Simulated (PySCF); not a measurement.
## Electronic structure of C$_{5}$H$_{6}$BF$_{2}$N (SMILES C/C(=C/B(F)F)CC#N) in real space

```csv
atom,x (Å),y (Å),z (Å)
C,-1.5486,-0.5853,0.7919
C,-0.2574,-0.2833,0.1056
C,0.9001,-0.8649,0.4528
B,2.3073,-0.6673,-0.1443
F,2.6111,0.0944,-1.1856
F,3.3526,-1.2990,0.3597
C,-0.3688,0.7485,-0.9887
C,-0.6608,2.0356,-0.4037
N,-0.9011,3.0432,0.0781
H,-1.4083,-1.2815,1.6136
H,-1.9884,0.3354,1.1757
H,-2.2584,-1.0150,0.0845
H,0.8540,-1.5786,1.2673
H,0.5529,0.8330,-1.5637
H,-1.1907,0.4927,-1.6652
```

Geometry: GFN2-xTB.

Theory: PySCF, CAM-B3LYP/def2-SVPD, SCF density, gas phase.

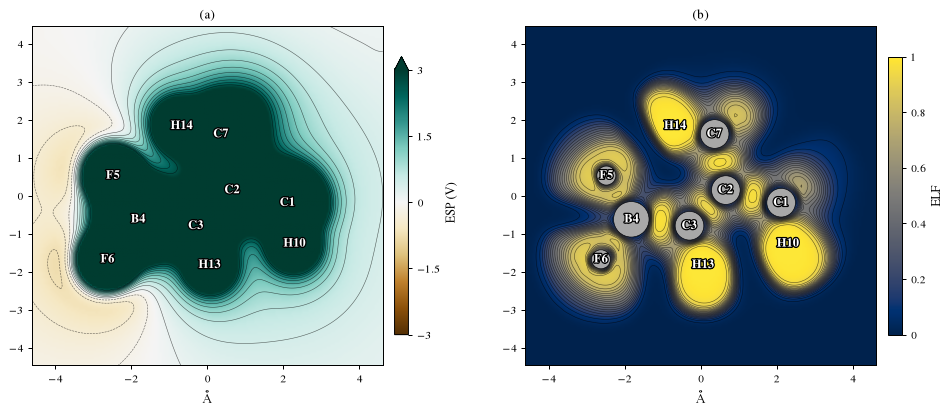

Figure 1. (a) electrostatic potential; (b) electron localisation function on the plane of atoms C2, C1 and H10. Grey discs cover the atomic cores in the ELF map.

### Read the bonding off the picture.

- The plane passes through C, B, F and H nuclei.
- B–F (1.32 Å): the ELF peaks at about 0.85 between the atoms: a shared but strongly polarised pair.
- C–C (1.34 Å): the ELF peaks at about 0.95 between the atoms (a short, multiple covalent bond).
- C–B (1.54 Å): the ELF peaks at about 1 between the atoms, as expected for a covalent bond.
- C–H (1.08 Å): the ELF climbs to about 1 towards the hydrogen, as it does in any bond to H (a covalent bond by its length).
- C–C (1.49 Å): the ELF peaks at about 0.95 between the atoms: a covalent bond.
- The ELF also peaks beside F6 and F5, away from the bonds: lone-pair regions.
- In this plane, outside the dense part of the molecule, the potential is most negative (−0.8 V) near F6.

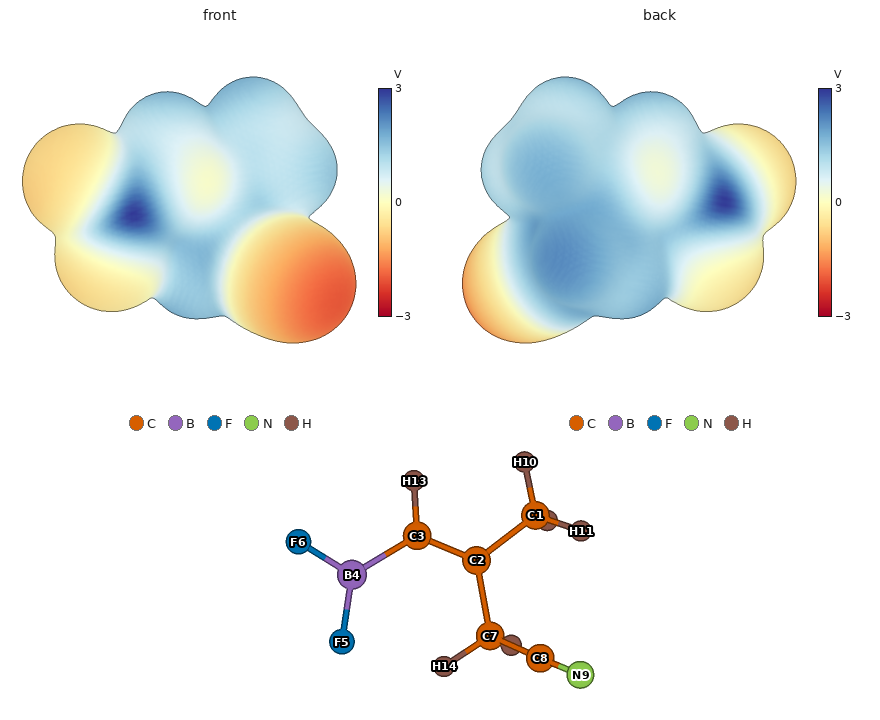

Figure 2. The molecular electrostatic potential painted on the density surface at 0.004 e/bohr³, seen from the front and from behind; the colour scale runs from red (negative) to blue (positive). The bare structure is drawn below in the same view.

### Describe the electrostatic potential map.

The most negative region (about −1.9 V) lies over N9, the most positive (about +2.8 V) over B4. N9 is a likely acceptor of a hydrogen bond.

The TDDFT CAM-B3LYP/def2-SVPD run behind this (15 atoms in its input) took 44 s of wall time on one thread of Intel Xeon 6975P-C, with a peak memory of 0.99 GiB. The host was shared with other jobs.
